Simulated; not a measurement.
# Ga3Pt2: a trial structure relaxed, part 2 of 3

The task: take a trial cell of Ga3Pt2 to zero force and stress.

DFT PBE, scalar-relativistic, plane waves, PAW.

### Step 3. Rough relaxation on the coarse mesh

input.yaml

```yaml
crystal:
  lattice:
    - [3.88540867, 0.0, 0.0]
    - [0.0, 3.88540867, 0.0]
    - [0.0, 0.0, 5.55361023]
  atoms:
    - { symbol: Ga, position: [0.5, 0.5, 0.0] }
    - { symbol: Ga, position: [0.0, 0.5, 0.5] }
    - { symbol: Ga, position: [0.5, 0.0, 0.5] }
    - { symbol: Pt, position: [0.5, 0.5, 0.5] }
    - { symbol: Pt, position: [0.0, 0.0, 0.5] }
basis:
  ecutwfc: 420
kpoints:
  mp_grid: { grid: [4, 4, 4] }
hamiltonian:
  xc: pbe
scf:
  occupations: { method: gaussian, width: 0.1 }
  lower_state_search: "off"
output:
  forces: true
  stress: true
  eigenvalues: true
relax:
  adjacent_minimum: "off"
  f_tol: 0.04
  max_steps: 70
  cell: { stress_tol: 0.4 }
```

Run with:

```sh
dft run input.yaml --threads 1 --pin off --max-ram 2560MiB --backend cpu --events-out ev --progress --plain --runs-dir out
```

The program printed:

```text
Warning: RAYON_NUM_THREADS=1 ignored (pool sized by the plan → 1); use --threads N
Engine: dft, x86_64-unknown-linux-gnu
Pseudopotentials: kind: paw
Pseudopotential: Ga, paw, valence charge 13, recommended cutoff 420 eV (normal), Ga.paw
Pseudopotential: Pt, paw, valence charge 18, recommended cutoff 420 eV (normal), Pt.paw
Functional definition: PBE
  parameter kappa = 0.804
  parameter beta = 0.06672455060314922
  exchange = pbe_x(kappa = kappa, mu = beta*pi^2/3)
  correlation = pbe_c(beta = beta)
Crystal: 5 atoms, lattice volume = 83.840 Å³
Basis set: ecut = 420 eV, 1675 PW (Γ), exchange–correlation on 54×54×80 points (8 copies of the dense FFT grid, shifted against one another)
Bands: 45, of which v1, the nominal top of the filled ones, is band 38 counted from 1 (37 counted from 0)
Symmetry: 16 space group operations
Space group: P4/mmm (ITA 123), of the structure as read, at distance tolerance 4.4e-5 Å
k-points: 18 of 64
Non-local potential: Ga, projectors of the file, l = 0: 2, l = 1: 2, l = 2: 3, l = 3: 1
Non-local potential: Pt, projectors of the file, l = 0: 3, l = 1: 2, l = 2: 2, l = 3: 1
PAW form: soft (Blöchl's): semilocal exchange-correlation on the pseudo side does not see the compensation charge
PAW one-centre angular grid: Ga, 590 points (default); XC on 64 Gauss nodes
PAW one-centre angular grid: Pt, 590 points (default); XC on 64 Gauss nodes
Initial density: superposition of atomic densities (neutral atoms: chi_scale 0, normalization atom), corrected by the library's trained network
Initial wavefunctions: pseudopotential atomic-orbital guess
Functional: x = pbe(κ = 0.804, μ = 0.2195149727645171), c = pbe(β = 0.06672455060314922)
SCF iter   1: F=—  HF=-36371.146708 eV  |F-HF|=—  |Δ(HF+E_count)|=         —  Δρ=1.21e-2  dr2=6.16e-2  ethr=1.77e-3  ⟨swp⟩=6.4  Hψ=3247  notcnv=0
preconditioner: auto → LDOS  [insulator: Δε(μ)=0.113 eV  Ē_g=15.850 eV  σ=0.100 eV  W_gap=0.53  n_scr=28 (ndim 8)  ℏωp=31.2 eV  f_vac=0.113  D(μ)=1.01/eV (n_scr^D=2)  ε∞_Penn≈4.9  β→1.0]
SCF iter   2: F=—  HF=-36371.146857 eV  |F-HF|=—  |Δ(HF+E_count)|=   1.49e-4  Δρ=4.67e-3  dr2=1.54e-2  ethr=8.21e-5  ⟨swp⟩=2.0  Hψ=1728  notcnv=0  defer=30
SCF iter   3: F=—  HF=-36371.142419 eV  |F-HF|=—  |Δ(HF+E_count)|=   4.44e-3  Δρ=1.15e-3  dr2=9.87e-4  ethr=2.06e-5  ⟨swp⟩=2.0  Hψ=1434  notcnv=0  defer=30
SCF iter   4: F=—  HF=-36371.142121 eV  |F-HF|=—  |Δ(HF+E_count)|=   2.98e-4  Δρ=3.29e-4  dr2=5.94e-5  ethr=1.32e-6  ⟨swp⟩=2.0  Hψ=1345  notcnv=0  defer=30
SCF iter   5: F=—  HF=-36371.142089 eV  |F-HF|=—  |Δ(HF+E_count)|=   3.19e-5  Δρ=1.01e-4  dr2=8.28e-6  ethr=7.93e-8  ⟨swp⟩=2.0  Hψ=1308  notcnv=0  defer=30
SCF iter   6: F=—  HF=-36371.142088 eV  |F-HF|=—  |Δ(HF+E_count)|=   1.38e-6  Δρ=3.05e-5  dr2=9.48e-7  ethr=1.10e-8  ⟨swp⟩=2.0  Hψ=1305  notcnv=0  defer=30
SCF iter   7: F=-36371.142088 eV  HF=-36371.142088 eV  |F-HF|=3.16e-8  |Δ(HF+E_count)|=   2.96e-7  Δρ=7.78e-6  dr2=5.46e-8  ethr=1.33e-10  ⟨swp⟩=8.1  Hψ=3900  notcnv=0
SCF 1 converged in 7 iterations: F = -36371.142088 eV  dr2 = 5.46e-8
relax step   1: F+E_penalty+E_count = -36371.14208804 eV  Δ(F+E_penalty+E_count) = +0.000e0 eV  max|allowed force component| = 1.775e-28 eV/Å  Δτ_max = 0.0000 Å  P = +169.778 GPa  Ω = 83.840 Å³  (7 SCF iters, dr2 threshold 1.00e-7 eV, accepted)
Crystal: 5 atoms, lattice volume = 92.318 Å³
Basis set: ecut = 420 eV, 1835 PW (Γ), exchange–correlation on 54×54×80 points (8 copies of the dense FFT grid, shifted against one another)
Initial density: handed on by an earlier stage of this run
Initial wavefunctions: those handed on with the density
iter 1 solved again at ethr=1.30e-4 eV; its pass at ethr=3.10e-3 eV (dr2=9.73e-2 eV) is discarded
SCF iter   1: F=—  HF=-36381.552136 eV  |F-HF|=—  |Δ(HF+E_count)|=         —  Δρ=1.03e-2  dr2=9.54e-2  ethr=1.30e-4  ⟨swp⟩=2.0  Hψ=4450  notcnv=0
preconditioner: auto → LDOS  [metal: Δε(μ)=0.045 eV  Ē_g=14.890 eV  σ=0.100 eV  W_gap=0.24  n_scr=28 (ndim 8)  ℏωp=29.7 eV  f_vac=0.145  D(μ)=3.82/eV (n_scr^D=36)  β→1.0]
SCF iter   2: F=—  HF=-36381.549587 eV  |F-HF|=—  |Δ(HF+E_count)|=   2.55e-3  Δρ=6.07e-3  dr2=3.82e-2  ethr=1.27e-4  ⟨swp⟩=2.0  Hψ=1578  notcnv=0
SCF iter   3: F=—  HF=-36381.530518 eV  |F-HF|=—  |Δ(HF+E_count)|=   1.91e-2  Δρ=3.37e-3  dr2=9.75e-3  ethr=5.09e-5  ⟨swp⟩=2.0  Hψ=1499  notcnv=0
SCF iter   4: F=—  HF=-36381.526957 eV  |F-HF|=—  |Δ(HF+E_count)|=   3.56e-3  Δρ=1.26e-3  dr2=3.37e-3  ethr=1.30e-5  ⟨swp⟩=2.0  Hψ=1331  notcnv=0
SCF iter   5: F=—  HF=-36381.526281 eV  |F-HF|=—  |Δ(HF+E_count)|=   6.76e-4  Δρ=6.42e-4  dr2=9.40e-4  ethr=4.49e-6  ⟨swp⟩=2.1  Hψ=1270  notcnv=0
SCF iter   6: F=—  HF=-36381.526119 eV  |F-HF|=—  |Δ(HF+E_count)|=   1.62e-4  Δρ=2.17e-4  dr2=6.58e-5  ethr=1.25e-6  ⟨swp⟩=2.0  Hψ=898  notcnv=0
SCF iter   7: F=—  HF=-36381.526110 eV  |F-HF|=—  |Δ(HF+E_count)|=   9.36e-6  Δρ=7.21e-5  dr2=7.95e-6  ethr=8.78e-8  ⟨swp⟩=2.0  Hψ=1139  notcnv=0
SCF iter   8: F=—  HF=-36381.526108 eV  |F-HF|=—  |Δ(HF+E_count)|=   1.57e-6  Δρ=2.62e-5  dr2=1.41e-6  ethr=1.06e-8  ⟨swp⟩=2.0  Hψ=1328  notcnv=0
SCF iter   9: F=-36381.526108 eV  HF=-36381.526108 eV  |F-HF|=5.00e-7  |Δ(HF+E_count)|=   1.08e-7  Δρ=1.93e-5  dr2=3.18e-7  ethr=6.67e-10  ⟨swp⟩=7.4  Hψ=3704  notcnv=0
SCF 2 converged in 9 iterations: F = -36381.526108 eV  dr2 = 3.18e-7
relax step   2: F+E_penalty+E_count = -36381.52610756 eV  Δ(F+E_penalty+E_count) = -1.038e1 eV  max|allowed force component| = 9.309e-30 eV/Å  Δτ_max = 0.0000 Å  P = +103.308 GPa  Ω = 92.318 Å³  energy of the carried Pulay correction = -1.330e-2 eV  (9 SCF iters, dr2 threshold 5.00e-7 eV, accepted)
Crystal: 5 atoms, lattice volume = 100.940 Å³
Basis set: ecut = 420 eV, 2003 PW (Γ), exchange–correlation on 54×54×80 points (8 copies of the dense FFT grid, shifted against one another)
iter 1 solved again at ethr=3.52e-5 eV; its pass at ethr=3.10e-3 eV (dr2=2.64e-2 eV) is discarded
SCF iter   1: F=—  HF=-36388.120373 eV  |F-HF|=—  |Δ(HF+E_count)|=         —  Δρ=6.80e-3  dr2=2.51e-2  ethr=3.52e-5  ⟨swp⟩=2.0  Hψ=4963  notcnv=0
preconditioner: auto → LDOS  [metal: Δε(μ)=0.065 eV  Ē_g=14.101 eV  σ=0.100 eV  W_gap=0.34  n_scr=28 (ndim 8)  ℏωp=28.4 eV  f_vac=0.168  D(μ)=2.86/eV (n_scr^D=20)  β→1.0]
SCF iter   2: F=—  HF=-36388.122021 eV  |F-HF|=—  |Δ(HF+E_count)|=   1.65e-3  Δρ=3.48e-3  dr2=1.11e-2  ethr=3.35e-5  ⟨swp⟩=2.0  Hψ=1556  notcnv=0
SCF iter   3: F=—  HF=-36388.115527 eV  |F-HF|=—  |Δ(HF+E_count)|=   6.49e-3  Δρ=1.88e-3  dr2=2.86e-3  ethr=1.48e-5  ⟨swp⟩=3.2  Hψ=1690  notcnv=0
SCF iter   4: F=—  HF=-36388.114003 eV  |F-HF|=—  |Δ(HF+E_count)|=   1.52e-3  Δρ=5.39e-4  dr2=6.68e-4  ethr=3.82e-6  ⟨swp⟩=2.0  Hψ=1288  notcnv=0
SCF iter   5: F=—  HF=-36388.113949 eV  |F-HF|=—  |Δ(HF+E_count)|=   5.43e-5  Δρ=4.28e-4  dr2=3.65e-4  ethr=8.90e-7  ⟨swp⟩=2.0  Hψ=1410  notcnv=0
SCF iter   6: F=—  HF=-36388.113889 eV  |F-HF|=—  |Δ(HF+E_count)|=   6.03e-5  Δρ=1.18e-4  dr2=3.45e-5  ethr=4.87e-7  ⟨swp⟩=2.0  Hψ=986  notcnv=0
SCF iter   7: F=—  HF=-36388.113886 eV  |F-HF|=—  |Δ(HF+E_count)|=   2.71e-6  Δρ=5.56e-5  dr2=2.59e-6  ethr=4.60e-8  ⟨swp⟩=2.0  Hψ=1366  notcnv=0
SCF iter   8: F=—  HF=-36388.113884 eV  |F-HF|=—  |Δ(HF+E_count)|=   1.41e-6  Δρ=2.19e-5  dr2=5.38e-7  ethr=3.46e-9  ⟨swp⟩=3.0  Hψ=1522  notcnv=0
SCF iter   9: F=-36388.113884 eV  HF=-36388.113884 eV  |F-HF|=6.11e-8  |Δ(HF+E_count)|=   3.23e-7  Δρ=6.94e-6  dr2=9.30e-8  ethr=6.67e-10  ⟨swp⟩=6.7  Hψ=3563  notcnv=0
SCF 3 converged in 9 iterations: F = -36388.113884 eV  dr2 = 9.30e-8
relax step   3: F+E_penalty+E_count = -36388.11388407 eV  Δ(F+E_penalty+E_count) = -6.588e0 eV  max|allowed force component| = 1.988e-29 eV/Å  Δτ_max = 0.0000 Å  P = +60.104 GPa  Ω = 100.940 Å³  energy of the carried Pulay correction = -2.579e-2 eV  (9 SCF iters, dr2 threshold 5.00e-7 eV, accepted)
[... from here on, the SCF cycles and remarks between the steps are left out ...]
relax step   4: F+E_penalty+E_count = -36392.01528017 eV  Δ(F+E_penalty+E_count) = -3.901e0 eV  max|allowed force component| = 6.644e-29 eV/Å  Δτ_max = 0.0000 Å  P = +31.016 GPa  Ω = 109.652 Å³  energy of the carried Pulay correction = -3.752e-2 eV  (7 SCF iters, dr2 threshold 5.00e-7 eV, accepted)
relax step   5: F+E_penalty+E_count = -36394.00103019 eV  Δ(F+E_penalty+E_count) = -1.986e0 eV  max|allowed force component| = 5.128e-30 eV/Å  Δτ_max = 0.0000 Å  P = +10.896 GPa  Ω = 117.070 Å³  energy of the carried Pulay correction = -4.738e-2 eV  (8 SCF iters, dr2 threshold 5.00e-7 eV, accepted)
relax step   6: F+E_penalty+E_count = -36394.63772346 eV  Δ(F+E_penalty+E_count) = -6.367e-1 eV  max|allowed force component| = 3.274e-29 eV/Å  Δτ_max = 0.0000 Å  P = -0.290 GPa  Ω = 119.299 Å³  energy of the carried Pulay correction = -5.161e-2 eV  (7 SCF iters, dr2 threshold 5.00e-7 eV, accepted)
relax step   7: F+E_penalty+E_count = -36394.77998683 eV  Δ(F+E_penalty+E_count) = -1.423e-1 eV  max|allowed force component| = 6.055e-30 eV/Å  Δτ_max = 0.0000 Å  P = +0.208 GPa  Ω = 115.419 Å³  energy of the carried Pulay correction = -4.842e-2 eV  (7 SCF iters, dr2 threshold 5.00e-7 eV, accepted)
relax step   8: F+E_penalty+E_count = -36394.82463340 eV  Δ(F+E_penalty+E_count) = -4.465e-2 eV  max|allowed force component| = 2.367e-29 eV/Å  Δτ_max = 0.0000 Å  P = -0.895 GPa  Ω = 113.926 Å³  energy of the carried Pulay correction = -4.740e-2 eV  (7 SCF iters, dr2 threshold 5.00e-7 eV, accepted)
relax step   9: F+E_penalty+E_count = -36394.83024291 eV  Δ(F+E_penalty+E_count) = -5.610e-3 eV  max|allowed force component| = 8.835e-30 eV/Å  Δτ_max = 0.0000 Å  P = +0.137 GPa  Ω = 112.130 Å³  energy of the carried Pulay correction = -4.569e-2 eV  (6 SCF iters, dr2 threshold 5.00e-7 eV, accepted)
relax step  10: F+E_penalty+E_count = -36394.83131040 eV  Δ(F+E_penalty+E_count) = -1.067e-3 eV  max|allowed force component| = 2.621e-29 eV/Å  Δτ_max = 0.0000 Å  P = -0.011 GPa  Ω = 112.666 Å³  energy of the carried Pulay correction = -4.616e-2 eV  (5 SCF iters, dr2 threshold 5.00e-7 eV, accepted)
relax step  11: F+E_penalty+E_count = -36395.56462008 eV  Δ(F+E_penalty+E_count) = -7.333e-1 eV  max|allowed force component| = 2.720e-29 eV/Å  Δτ_max = 0.0000 Å  P = +8.717 GPa  Ω = 112.666 Å³  stress off target by 1.27e1 GPa  SCF on the basis re-selected at this cell (its energy is not comparable with the rows above)  (10 SCF iters)
relax step  12: F+E_penalty+E_count = -36395.83856354 eV  Δ(F+E_penalty+E_count) = -2.739e-1 eV  max|allowed force component| = 1.609e-29 eV/Å  Δτ_max = 0.0000 Å  P = +3.451 GPa  Ω = 117.935 Å³  energy of the carried Pulay correction = -2.154e-3 eV  (6 SCF iters, dr2 threshold 5.00e-7 eV, accepted)
relax step  13: F+E_penalty+E_count = -36395.85822438 eV  Δ(F+E_penalty+E_count) = -1.966e-2 eV  max|allowed force component| = 2.580e-29 eV/Å  Δτ_max = 0.0000 Å  P = -2.405 GPa  Ω = 126.784 Å³  energy of the carried Pulay correction = -7.284e-3 eV  (7 SCF iters, dr2 threshold 5.00e-7 eV, accepted)
relax step  14: F+E_penalty+E_count = -36395.90054382 eV  Δ(F+E_penalty+E_count) = -4.232e-2 eV  max|allowed force component| = 1.578e-29 eV/Å  Δτ_max = 0.0000 Å  P = -0.244 GPa  Ω = 122.949 Å³  energy of the carried Pulay correction = -4.802e-3 eV  (6 SCF iters, dr2 threshold 5.00e-7 eV, accepted)
relax step  15: F+E_penalty+E_count = -36395.90363490 eV  Δ(F+E_penalty+E_count) = -3.091e-3 eV  max|allowed force component| = 6.855e-29 eV/Å  Δτ_max = 0.0000 Å  P = -0.293 GPa  Ω = 122.949 Å³  stress off target by 4.20e-1 GPa  SCF on the basis re-selected at this cell (its energy is not comparable with the rows above)  (7 SCF iters)
relax step  16: F+E_penalty+E_count = -36395.90434354 eV  Δ(F+E_penalty+E_count) = -7.086e-4 eV  max|allowed force component| = 8.346e-29 eV/Å  Δτ_max = 0.0000 Å  P = -0.004 GPa  Ω = 122.500 Å³  energy of the carried Pulay correction = +1.321e-4 eV  (5 SCF iters, dr2 threshold 4.40e-7 eV, accepted)
iter 1 solved again at ethr=1.17e-7 eV; its pass at ethr=3.10e-3 eV (dr2=8.74e-5 eV) is discarded
SCF iter   1: F=—  HF=-36395.904233 eV  |F-HF|=—  |Δ(HF+E_count)|=         —  Δρ=1.29e-5  dr2=1.05e-7  ethr=1.17e-7  ⟨swp⟩=3.2  Hψ=5015  notcnv=0
preconditioner: auto → LDOS  [metal: Δε(μ)=0.021 eV  Ē_g=12.549 eV  σ=0.100 eV  W_gap=0.12  n_scr=30 (ndim 8)  ℏωp=25.8 eV  f_vac=0.176  D(μ)=3.30/eV (n_scr^D=26)  β→1.0]
SCF iter   2: F=—  HF=-36395.904212 eV  |F-HF|=—  |Δ(HF+E_count)|=   2.16e-5  Δρ=4.89e-6  dr2=2.46e-8  ethr=1.40e-10  ⟨swp⟩=2.7  Hψ=1525  notcnv=0
SCF iter   3: F=—  HF=-36395.904212 eV  |F-HF|=—  |Δ(HF+E_count)|=   7.81e-9  Δρ=3.90e-6  dr2=1.03e-8  ethr=3.28e-11  ⟨swp⟩=2.0  Hψ=1339  notcnv=0
SCF iter   4: F=-36395.904212 eV  HF=-36395.904212 eV  |F-HF|=2.52e-9  |Δ(HF+E_count)|=   6.85e-9  Δρ=1.56e-6  dr2=2.03e-9  ethr=4.27e-12  ⟨swp⟩=3.6  Hψ=3395  notcnv=0
SCF 17 converged in 4 iterations: F = -36395.904212 eV  dr2 = 2.03e-9
relax step  17: F+E_penalty+E_count = -36395.90421172 eV  Δ(F+E_penalty+E_count) = +1.318e-4 eV  max|allowed force component| = 3.775e-29 eV/Å  Δτ_max = 0.0000 Å  P = -0.003 GPa  Ω = 122.500 Å³  stress off target by 1.08e-2 GPa  SCF on the basis re-selected at this cell (its energy is not comparable with the rows above)  (4 SCF iters)
basis re-selected at this cell: Δ(F+E_penalty+E_count) = +1.318e-4 eV, ΔP = +0.001 GPa vs the last step (what re-selecting the basis moved, of the pressure what is left beyond the Pulay correction that the steps carried, after the strain that the cell walked since its last selection, with what the two solves' SCF thresholds leave and, on support functions, any second-order correction that the steps lacked; it is no measure of the basis error at this ecutwfc). This SCF's stress stands 1.08e-2 GPa from its target on what of the cell is left free (relax.cell.stress_tol is 4.00e-1 GPa) and its largest allowed force component is 3.77e-29 eV/Å (relax.f_tol is 4.00e-2 eV/Å): within both
SCF converged after 4 iterations
Free energy (F): -36395.904212 eV
Harris-Foulkes:  -36395.904212 eV  (|F-HF|=2.52e-9)
Internal energy: -36395.887715 eV  (E = F + TS)
E sigma→0 (E₀):  -36395.895963 eV
Entropy (-TS):   -0.016497 eV (-3.299 meV/atom)
Fermi energy:    9.103870 eV
--- Per-component energies (eV) ---
  E_band       = -902.199162
  E_kinetic    = 1621.524978
  E_local      = -12382.327937  (includes V_loc(G=0)·N_el)
  E_nonlocal   = 1668.530956
  E_hartree    = 5385.181637
  E_xc         = -730.296089
  E_vxc        = -778.091030  (∫ρ·V_xc dr)
  E_paw        = -24869.080418  (= ΣΔE_a)
  E_vpaw       = -1802.202865  (= ΣTr[D̂ρ^β])
  E_aug_tail   = 0.000005  (compensation charges beyond the density's cutoff)
  E_ewald      = -7089.420846
  E_smearing   = -0.016497  (= −TS)
  E_closure    = 0.000000  (closes the sum)
  Σ components = -36395.904212   (vs F -36395.904212, Δ=0.00e0)
--- Forces (eV/Å), atoms counted from 1 ---
  atom   1  Ga     0.00000000    -0.00000000     0.00000000
  atom   2  Ga    -0.00000000     0.00000000     0.00000000
  atom   3  Ga     0.00000000    -0.00000000     0.00000000
  atom   4  Pt     0.00000000    -0.00000000     0.00000000
  atom   5  Pt     0.00000000    -0.00000000     0.00000000
  max |Σ_I F_I| component: 3.21e-29 eV/Å
--- Stress (GPa, compression-positive) ---
       -0.009908       0.000000       0.000000
        0.000000      -0.009908      -0.000000
        0.000000      -0.000000       0.010785
  P = ⅓ Tr σ = -0.0030 GPa (-0.030 kbar)
--- Band table (eV; the first three rows and the last of 18) ---
  k-point 0: bands = ["-89.9202", "-88.4477", "-44.2693", "-44.1073", "-44.1073", "-42.8535", "-42.8535", "-42.4219", "-6.3146", "-6.3058", "-6.2915", "-6.2021", "-6.2021", "-5.8871", "-5.8451", "-5.8258", "-5.8116", "-5.7787", "-5.7787", "-5.7547", "-5.7517", "-5.7517", "-5.6083", "-0.4296", "2.0931", "2.3839", "5.1760", "5.4784", "5.4784", "6.4622", "7.1039", "7.1039", "7.1383", "7.1383", "7.1598", "7.3159", "7.4779", "8.2441", "10.7419", "10.8140", "11.5064", "11.5064", "12.2676", "12.9834", "13.4118"]
  k-point 1: bands = ["-89.9202", "-88.4477", "-44.2699", "-44.1073", "-44.1073", "-42.8535", "-42.8535", "-42.4220", "-6.3136", "-6.3053", "-6.2393", "-6.1902", "-6.1902", "-5.8866", "-5.8444", "-5.8256", "-5.8118", "-5.7847", "-5.7847", "-5.7549", "-5.7523", "-5.7523", "-5.6083", "-0.1833", "2.1233", "2.4914", "5.1810", "5.2476", "5.2476", "5.4850", "6.4636", "7.0994", "7.0994", "7.3164", "7.4159", "7.4632", "7.4632", "8.6896", "10.7404", "10.9038", "11.6246", "11.6762", "11.6762", "12.9176", "12.9176"]
  k-point 2: bands = ["-89.9202", "-88.4477", "-44.2705", "-44.1073", "-44.1073", "-42.8535", "-42.8535", "-42.4220", "-6.3125", "-6.3048", "-6.1868", "-6.1779", "-6.1779", "-5.8861", "-5.8438", "-5.8255", "-5.8120", "-5.7912", "-5.7912", "-5.7552", "-5.7529", "-5.7529", "-5.6083", "0.1218", "2.1543", "2.7642", "4.0935", "5.0676", "5.0676", "5.1861", "6.4653", "7.0729", "7.0729", "7.3170", "7.5494", "7.7781", "7.7781", "9.1356", "9.7921", "10.7356", "11.1504", "11.9235", "11.9235", "12.3874", "12.3874"]
  k-point 17: bands = ["-89.9202", "-88.4477", "-44.2706", "-44.1080", "-44.1080", "-42.8542", "-42.8542", "-42.4220", "-6.3117", "-6.3062", "-6.1870", "-6.1814", "-6.1814", "-5.8239", "-5.8239", "-5.7897", "-5.7620", "-5.7589", "-5.7383", "-5.7258", "-5.7258", "-5.6588", "-5.6588", "3.0626", "3.3184", "3.3184", "3.4015", "3.5834", "4.1870", "4.4888", "4.4888", "4.5352", "5.4017", "6.8883", "6.8883", "7.0501", "7.5727", "7.8556", "10.1215", "10.1215", "11.0610", "15.6073", "15.6073", "17.3945", "17.3945"]
--- Relaxed structure (14 steps of the walk, 14 accepted, 3 SCFs on fresh bases) ---
  F+E_penalty+E_count = -36395.90421172 eV   max|allowed force component| = 3.775e-29 eV/Å   (the final SCF, on the basis selected at the relaxed cell)
  cell:  # Å, volume = 122.4996 Å³
    - [5.017381632424929, -2.2744754856975098e-32, -1.4853206850053783e-33]
    - [-1.5905833969747443e-32, 5.017381632424928, 1.3664484507097442e-33]
    - [-1.389914521136148e-33, 1.953133566932944e-33, 4.866091634515169]
  atoms:
    - { symbol: Ga, position: [0.49999999999999994, 0.5, 1.5672594150820862e-36] }
    - { symbol: Ga, position: [5.074746812884588e-34, 0.5, 0.5] }
    - { symbol: Ga, position: [0.49999999999999994, 4.076389842486923e-34, 0.5] }
    - { symbol: Pt, position: [0.49999999999999994, 0.5, 0.5] }
    - { symbol: Pt, position: [1.0990903624909772e-34, -3.7162234308133524e-34, 0.5] }
```

Wall time 2 min (1 thread of Intel Xeon Platinum 8259CL at 2.50GHz (Skylake/Cascade Lake), shared host); peak memory 0.49 GiB.

Step by step:

```csv
step,E - E(step 1) (eV/cell),largest force component (eV/Å),pressure (GPa),volume (Å³)
1,0.0000,0.0000,169.78,83.84
2,-10.3840,0.0000,103.31,92.32
3,-16.9718,0.0000,60.10,100.94
4,-20.8732,0.0000,31.02,109.65
5,-22.8589,0.0000,10.90,117.07
6,-23.4956,0.0000,-0.29,119.30
7,-23.6379,0.0000,0.21,115.42
8,-23.6825,0.0000,-0.90,113.93
9,-23.6882,0.0000,0.14,112.13
10,-23.6892,0.0000,-0.01,112.67
11,-24.4225,0.0000,8.72,112.67
12,-24.6965,0.0000,3.45,117.93
13,-24.7161,0.0000,-2.41,126.78
14,-24.7585,0.0000,-0.24,122.95
15,-24.7615,0.0000,-0.29,122.95
16,-24.7623,0.0000,0.00,122.50
17,-24.7621,0.0000,0.00,122.50
```

Step 1 is the start. Steps 11, 15, 17 each repeat the geometry before them on a plane-wave basis chosen anew, so the energy can jump there without any move.

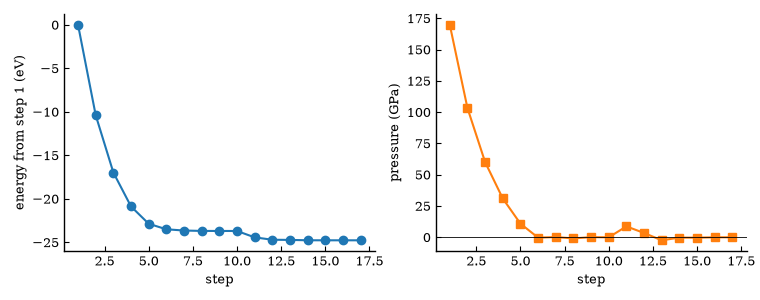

Energy and pressure along the relaxation.

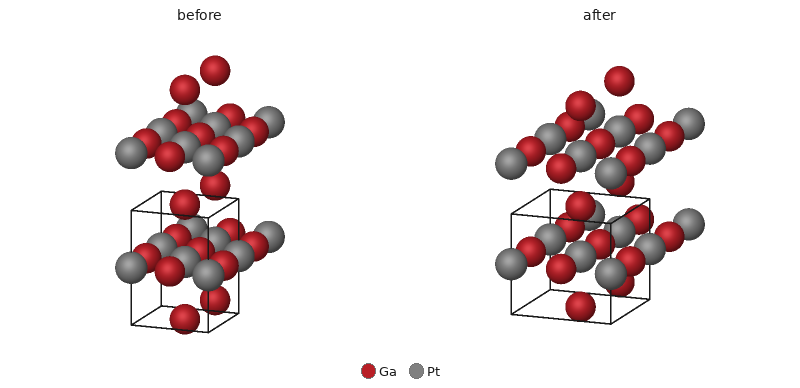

The structure before (left) and after (right) the relaxation, drawn at the same scale.

|  | before | after | change |
| --- | --- | --- | --- |
| a (Å) | 3.885 | 5.017 | +29.1 % |
| b (Å) | 3.885 | 5.017 | +29.1 % |
| c (Å) | 5.554 | 4.866 | -12.4 % |
| volume (Å³/atom) | 16.77 | 24.50 | +46.1 % |
| shortest distance (Å) | 1.943 | 2.433 | +25.2 % |
| space group (0.01 Å) | P4/mmm | P4/mmm | same |

The run keeps the 16 symmetry operations of the start, so it could not have lowered the symmetry.

(Continued in part 3 of 3.)
